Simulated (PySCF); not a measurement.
# vinylsilane (C2H6Si): NMR shifts, electronic excitations and K edges in gas and solvents, part 2 of 2

PySCF 2.14.0. Atoms count from 0. Earlier steps stand in the parts before.

## 5. TDDFT and polarisability: wB97X-D/def2-SVPD

The job: settings as JSON, then the geometry in Å.

```
{"job": {"kind": "uv", "xc": "wB97X-D", "basis": "def2-SVPD", "dynamic": true, "nstates": 6, "ntriplets": 0}, "charge": 0, "multiplicity": 1}
C      1.510283     0.090936    -0.347383
C      0.517075     0.143486     0.547312
Si    -1.280909    -0.126774     0.110950
H      1.323557    -0.115474    -1.407576
H      2.557684     0.252030    -0.065462
H      0.775501     0.352092     1.594334
H     -1.848235    -1.281311     0.875234
H     -1.391886    -0.403820    -1.353879
H     -2.102107     1.078517     0.445687
```

Method: TDDFT wB97X-D/def2-SVPD, vertical, gas phase, core orbitals frozen in the response.

The log of the run:

```text
coarse grid: 7520 points
cycle   1  E = -369.0392279412  dE = -4.808e-02  |g| = 1.946e-01  |ddm| = 3.323e+00
cycle   2  E = -369.0480968614  dE = -8.869e-03  |g| = 1.151e-01  |ddm| = 5.232e-01
cycle   3  E = -369.0516574000  dE = -3.561e-03  |g| = 2.581e-02  |ddm| = 2.058e-01
cycle   4  E = -369.0518586383  dE = -2.012e-04  |g| = 1.146e-02  |ddm| = 7.616e-02
cycle   5  E = -369.0518940987  dE = -3.546e-05  |g| = 2.205e-03  |ddm| = 1.936e-02
cycle   6  E = -369.0518959275  dE = -1.829e-06  |g| = 4.365e-04  |ddm| = 6.476e-03
final grid: 66576 points
cycle   7  E = -369.1039225587  dE = -2.868e-05  |g| = 1.593e-03  |ddm| = 6.422e-02
cycle   8  E = -369.1039233597  dE = -8.010e-07  |g| = 6.836e-04  |ddm| = 8.192e-03
cycle   9  E = -369.1039234824  dE = -1.228e-07  |g| = 2.722e-04  |ddm| = 1.796e-03
cycle  10  E = -369.1039235074  dE = -2.496e-08  |g| = 6.594e-05  |ddm| = 6.017e-04
cycle  11  E = -369.1039235088  dE = -1.422e-09  |g| = 3.208e-05  |ddm| = 1.420e-04
cycle  12  E = -369.1039235092  dE = -3.211e-10  |g| = 5.746e-06  |ddm| = 5.177e-05
converged SCF energy = -369.1039235092

Static polarisability (au): isotropic 54.430, principal 44.352 50.338 68.600

Singlet excitations
state   eV       nm        f      main configurations
  1   6.8585    180.8   0.00116   H-1->L 0.97
  2   7.2478    171.1   0.44947   H->L 0.96
  3   7.6248    162.6   0.01474   H->L+1 0.77, H->L+2 0.17
  4   8.2995    149.4   0.00291   H-2->L 0.73, H->L+3 0.17
  5   8.3164    149.1   0.00071   H->L+3 0.63, H-2->L 0.17
  6   8.5968    144.2   0.01442   H->L+2 0.63, H->L+1 0.18
```

Wall time 5.3 s (1 thread of Arm Neoverse V2, shared host); peak memory 0.5 GiB.

Frontier orbitals and where they lie:

```csv
orbital,eV,atoms
HOMO−3,-11.83,"Si2 38 %, H8 21 %, H6 21 %"
HOMO−2,-11.51,"Si2 40 %, H7 32 %, H6 10 %"
HOMO−1,-10.93,"C1 33 %, Si2 21 %, C0 16 %"
HOMO,-9.85,"C1 36 %, C0 36 %, Si2 9 %"
LUMO,1.31,"C0 38 %, C1 32 %, Si2 10 %"
LUMO+1,2.16,"Si2 48 %, C0 13 %, C1 10 %"
LUMO+2,2.64,"Si2 44 %, H7 14 %, H8 12 %"
```

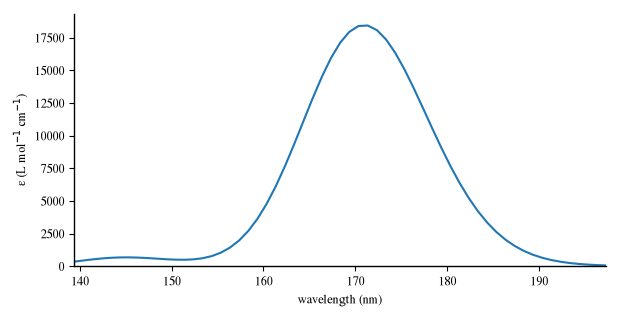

Absorption spectrum: each of the 6 states is a Gaussian band of 0.4 eV half-width at 1/e. Beyond the last state computed it falls off for lack of states.

Ground-state properties from the same run:

```csv
property,computed
dipole moment (D),0.73
polarisability (Å³),8.07
HOMO–LUMO gap (eV),11.16
−ε(HOMO) (eV),9.85
C6 with itself (au),1040
```

## 6. Ultraviolet spectrum: wB97X-D/def2-SVPD in chloroform

Same as in step 5 but for these lines:

```diff
@@ -1,2 +1,2 @@
-{"job": {"kind": "uv", "xc": "wB97X-D", "basis": "def2-SVPD", "dynamic": true, "nstates": 6, "ntriplets": 0}, "charge": 0, "multiplicity": 1}
+{"job": {"kind": "uv", "xc": "wB97X-D", "basis": "def2-SVPD", "solvent": "chloroform", "nstates": 6, "ntriplets": 0}, "charge": 0, "multiplicity": 1}
 C      1.510283     0.090936    -0.347383
```

With the program's defaults for keys left out, this is: TDDFT wB97X-D/def2-SVPD, vertical, IEF-PCM chloroform (non-equilibrium linear response), core orbitals frozen in the response.

The log of the run:

```text
coarse grid: 7520 points
cycle   1  E = -369.0406222865  dE = -4.922e-02  |g| = 1.919e-01  |ddm| = 3.321e+00
cycle   2  E = -369.0496165547  dE = -8.994e-03  |g| = 1.097e-01  |ddm| = 5.410e-01
cycle   3  E = -369.0528761962  dE = -3.260e-03  |g| = 2.497e-02  |ddm| = 2.041e-01
cycle   4  E = -369.0530756608  dE = -1.995e-04  |g| = 1.004e-02  |ddm| = 8.038e-02
cycle   5  E = -369.0531032104  dE = -2.755e-05  |g| = 2.086e-03  |ddm| = 1.812e-02
cycle   6  E = -369.0531049228  dE = -1.712e-06  |g| = 4.426e-04  |ddm| = 6.453e-03
final grid: 66576 points
cycle   7  E = -369.1051123152  dE = -2.871e-05  |g| = 1.598e-03  |ddm| = 6.428e-02
cycle   8  E = -369.1051131399  dE = -8.247e-07  |g| = 6.721e-04  |ddm| = 8.234e-03
cycle   9  E = -369.1051132618  dE = -1.220e-07  |g| = 2.686e-04  |ddm| = 1.839e-03
cycle  10  E = -369.1051132868  dE = -2.499e-08  |g| = 6.270e-05  |ddm| = 6.563e-04
cycle  11  E = -369.1051132883  dE = -1.419e-09  |g| = 3.035e-05  |ddm| = 1.499e-04
cycle  12  E = -369.1051132886  dE = -3.037e-10  |g| = 5.909e-06  |ddm| = 5.252e-05
converged SCF energy = -369.1051132886

Static polarisability (au): isotropic 67.341, principal 55.033 62.273 84.717

Singlet excitations
state   eV       nm        f      main configurations
  1   6.8130    182.0   0.00190   H-1->L 0.97
  2   7.0617    175.6   0.57426   H->L 0.96
  3   7.5932    163.3   0.01882   H->L+1 0.75, H->L+2 0.18
  4   8.3131    149.1   0.00149   H-2->L 0.62, H->L+3 0.18
  5   8.3161    149.1   0.00418   H->L+3 0.61, H-2->L 0.25
  6   8.5654    144.8   0.02752   H->L+2 0.58, H->L+1 0.19
```

It took 4.7 s on 1 thread of Arm Neoverse V2, shared host; peak memory 0.52 GiB.

This run: HOMO -9.79 eV, LUMO 1.38 eV; lowest singlet 6.81 eV.

## 7. TDDFT and polarisability: wB97X-D/def2-SVPD in cyclohexane

Same as in step 6 but for these lines:

```diff
@@ -1,2 +1,2 @@
-{"job": {"kind": "uv", "xc": "wB97X-D", "basis": "def2-SVPD", "solvent": "chloroform", "nstates": 6, "ntriplets": 0}, "charge": 0, "multiplicity": 1}
+{"job": {"kind": "uv", "xc": "wB97X-D", "basis": "def2-SVPD", "solvent": "cyclohexane", "nstates": 6, "ntriplets": 0}, "charge": 0, "multiplicity": 1}
 C      1.510283     0.090936    -0.347383
```

With the program's defaults for keys left out, this is: TDDFT wB97X-D/def2-SVPD, vertical, IEF-PCM cyclohexane (non-equilibrium linear response), core orbitals frozen in the response.

The log of the run:

```text
coarse grid: 7520 points
cycle   1  E = -369.0400011451  dE = -4.870e-02  |g| = 1.930e-01  |ddm| = 3.322e+00
cycle   2  E = -369.0489304509  dE = -8.929e-03  |g| = 1.120e-01  |ddm| = 5.317e-01
cycle   3  E = -369.0523187315  dE = -3.388e-03  |g| = 2.525e-02  |ddm| = 2.046e-01
cycle   4  E = -369.0525178865  dE = -1.992e-04  |g| = 1.059e-02  |ddm| = 7.800e-02
cycle   5  E = -369.0525483415  dE = -3.045e-05  |g| = 2.116e-03  |ddm| = 1.842e-02
cycle   6  E = -369.0525500722  dE = -1.731e-06  |g| = 4.391e-04  |ddm| = 6.438e-03
final grid: 66576 points
cycle   7  E = -369.1045664383  dE = -2.870e-05  |g| = 1.595e-03  |ddm| = 6.419e-02
cycle   8  E = -369.1045672512  dE = -8.129e-07  |g| = 6.758e-04  |ddm| = 8.184e-03
cycle   9  E = -369.1045673730  dE = -1.218e-07  |g| = 2.694e-04  |ddm| = 1.815e-03
cycle  10  E = -369.1045673978  dE = -2.484e-08  |g| = 6.351e-05  |ddm| = 6.255e-04
cycle  11  E = -369.1045673992  dE = -1.400e-09  |g| = 3.087e-05  |ddm| = 1.444e-04
cycle  12  E = -369.1045673995  dE = -3.010e-10  |g| = 5.810e-06  |ddm| = 5.125e-05
converged SCF energy = -369.1045673995

Static polarisability (au): isotropic 61.104, principal 49.641 56.426 77.245

Singlet excitations
state   eV       nm        f      main configurations
  1   6.8296    181.5   0.00190   H-1->L 0.97
  2   7.0612    175.6   0.56952   H->L 0.96
  3   7.5930    163.3   0.01825   H->L+1 0.76, H->L+2 0.17
  4   8.3042    149.3   0.00202   H->L+3 0.79, H->L+2 0.09
  5   8.3062    149.3   0.00373   H-2->L 0.88
  6   8.5708    144.7   0.02623   H->L+2 0.60, H->L+1 0.19
```

Run time: 4.7 s. Hardware: 1 thread of Arm Neoverse V2, shared host; peak memory 0.52 GiB.

This run: HOMO -9.81 eV, LUMO 1.36 eV; lowest singlet 6.83 eV.

## 8. Core excitations: BHandHLYP/def2-SVPD+aug-pcX-1+pcseg-1

Same as in step 7 but for these lines:

```diff
@@ -1,2 +1,2 @@
-{"job": {"kind": "uv", "xc": "wB97X-D", "basis": "def2-SVPD", "solvent": "cyclohexane", "nstates": 6, "ntriplets": 0}, "charge": 0, "multiplicity": 1}
+{"job": {"kind": "xas", "xc": "BHandHLYP", "basis": {"default": "aug-pcX-1", "H": "pcseg-1", "Si": "def2-SVPD"}}, "charge": 0, "multiplicity": 1}
 C      1.510283     0.090936    -0.347383
```

With the program's defaults for keys left out, this is: core-valence-separated TDA BHandHLYP/aug-pcX-1 H:pcseg-1 Si:def2-SVPD, K edges, non-relativistic, gas phase.

The log of the run:

```text
coarse grid: 7520 points
cycle   1  E = -369.0709318680  dE = -3.636e-02  |g| = 2.220e-01  |ddm| = 2.852e+00
cycle   2  E = -369.0813662146  dE = -1.043e-02  |g| = 1.395e-01  |ddm| = 4.115e-01
cycle   3  E = -369.0862749803  dE = -4.909e-03  |g| = 3.615e-02  |ddm| = 1.496e-01
cycle   4  E = -369.0865983069  dE = -3.233e-04  |g| = 1.346e-02  |ddm| = 4.270e-02
cycle   5  E = -369.0866441450  dE = -4.584e-05  |g| = 2.141e-03  |ddm| = 1.302e-02
cycle   6  E = -369.0866454009  dE = -1.256e-06  |g| = 2.976e-04  |ddm| = 2.615e-03
final grid: 66576 points
cycle   7  E = -369.1249845005  dE = -2.409e-05  |g| = 1.811e-03  |ddm| = 1.209e-02
cycle   8  E = -369.1249847611  dE = -2.606e-07  |g| = 1.359e-03  |ddm| = 2.838e-03
cycle   9  E = -369.1249852421  dE = -4.810e-07  |g| = 1.225e-04  |ddm| = 1.215e-03
cycle  10  E = -369.1249852468  dE = -4.684e-09  |g| = 2.241e-05  |ddm| = 1.704e-04
cycle  11  E = -369.1249852470  dE = -2.063e-10  |g| = 5.928e-06  |ddm| = 5.180e-05
converged SCF energy = -369.1249852470

C K edge
   eV          f      from atoms
  282.178   0.05246   C1
  282.287   0.06642   C0
  285.662   0.01273   C1
  286.038   0.00905   C0
  286.275   0.02446   C1
  286.538   0.02981   C0
  286.597   0.00298   C1
  287.039   0.00087   C1
  287.124   0.00638   C1
  287.258   0.00121   C0
  287.344   0.00160   C1
  287.503   0.00655   C0
```

Wall time 2.3 s (1 thread of Arm Neoverse V2, shared host); peak memory 0.49 GiB.

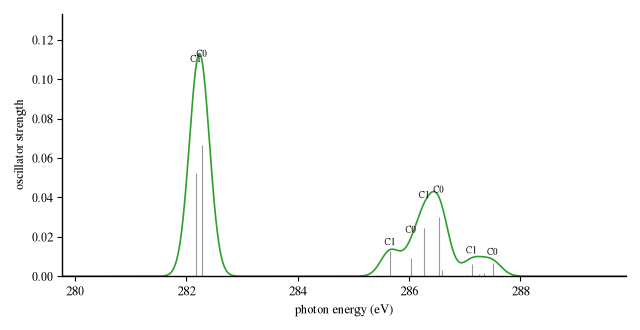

The C K edge. Lines are broadened to a width of 0.40 eV (Gaussian).

## 9. Comparing the runs: NMR shifts

Shifts (ppm), means over like atoms, with basis size and wall time:

```csv
run,C0,C1,H4,H3,H5,H6,Si2,functions,time
PBE0/pcSseg-1 in chloroform,149.1,138.2,6.49,6.46,6.40,4.14,-65.9,88,3.8 s
PBE0/pcSseg-1 in cyclohexane,148.1,137.9,6.43,6.41,6.35,4.16,-65.7,88,2.9 s
```

The continuum's effect on the ground state:

```csv
solvent,ε,polarisation energy (Eh),μ (D)
cyclohexane,2.02,-0.0007,0.79
chloroform,4.71,-0.0013,0.84
```

## 10. Side by side: electronic excitations

Excitations and ground-state properties, with basis size and wall time:

```csv
run,lowest singlet (eV),brightest (eV),f,gap (eV),α (Å³),μ (D),functions,time
wB97X-D/def2-SVPD,6.86,7.25,0.449,11.16,8.07,0.73,112,5.3 s
wB97X-D/def2-SVPD in chloroform,6.81,7.06,0.574,11.18,9.98,0.87,112,4.7 s
wB97X-D/def2-SVPD in cyclohexane,6.83,7.06,0.570,11.17,9.05,0.81,112,4.7 s
```

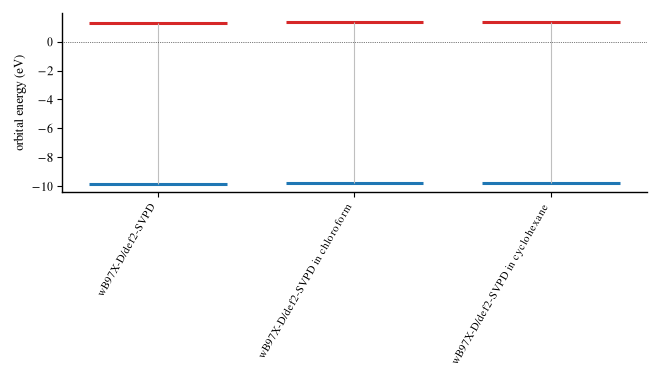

HOMO (blue) and LUMO (red) run by run.

The continuum's effect on the ground state:

```csv
solvent,ε,polarisation energy (Eh),μ (D)
cyclohexane,2.02,-0.0007,0.81
chloroform,4.71,-0.0013,0.87
```

## 11. What came out

What follows sums up all 2 parts.

| quantity | value |
| --- | --- |
| point group | Cs |
| rotational constants (main isotopes) | 34.10, 5.21, 4.77 GHz |
| 13C shifts against TMS (PBE0/pcSseg-1, chloroform) | 149.1, 138.2 ppm |
| 1H shifts against TMS (PBE0/pcSseg-1, chloroform, means over atoms taken as alike) | 6.49, 6.46, 6.40, 4.14 ppm |
| 29Si shifts against TMS (PBE0/pcSseg-1, chloroform) | -65.9 ppm |
| lowest singlet (wB97X-D/def2-SVPD) | 6.86 eV (181 nm), f = 0.001 |
| brightest single state of those computed | state 2, 7.25 eV, f = 0.449 |
| C K edge | first line 282.18 eV, strongest 282.29 eV (f = 0.066) |
| range of the shift of C0 | 148.1 to 149.1 ppm |
| range of the lowest singlet | 6.81 to 6.86 eV |

What this shows: Relaxing lowered the energy by 0.107 eV in 8 steps; the close pair that moved most is C0–H4, from 1.054 to 1.097 Å. The most deshielded carbon is C0 (terminal =CH2 carbon), at 149.1 ppm: the olefinic region. The first singlet state (HOMO−1→LUMO 0.97) lies at 6.86 eV and is weak; of the 6 states computed, the strongest absorption comes from state 2 at 7.25 eV. At the C edge the strongest single line lifts a 1s electron of C0 into LUMO (weight 0.83), 0.1 eV above the first line. Absolute edge energies from this method are off by several eV; spacings are better. In ppm, C0 moves most: its shift spreads over 1.0 ppm, from 148.1 (PBE0/pcSseg-1 in cyclohexane) to 149.1 (PBE0/pcSseg-1 in chloroform). Part of that comes from the computed reference. The continuum holds electrostatics alone: no hydrogen bonds to the solvent, and the gas-phase geometry is kept. The lowest singlet runs from 6.81 eV (wB97X-D/def2-SVPD in chloroform) to 6.86 eV (wB97X-D/def2-SVPD), while the orbital gap spans 11.16 to 11.18 eV. The lowest state need not be the same one in every run.
